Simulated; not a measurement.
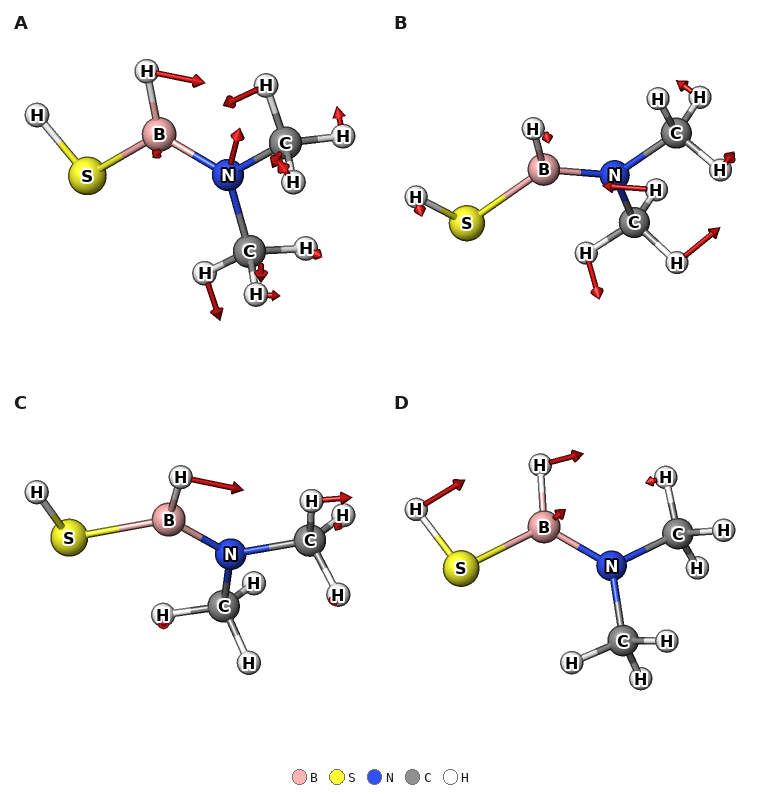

4 normal modes of one molecule or complex, as arrows. Harmonic vibrations computed with RKS PBE0-D4/def2-TZVP at a stationary point of the same level.

> Match the panels to the wavenumbers 106 cm⁻¹, 867 cm⁻¹, 1074 cm⁻¹, 1271 cm⁻¹.

A: 1271 cm⁻¹
B: 106 cm⁻¹, a torsion or out-of-plane motion in which bond lengths and bond angles hardly change
C: 1074 cm⁻¹
D: 867 cm⁻¹

The PBE0-D4/def2-TZVP vibrational analysis behind this (13 atoms in its input) needed 2.5 min of wall time on 8 threads of virtual AMD Turin. The host was shared, so the time is rough. The program was a development build.
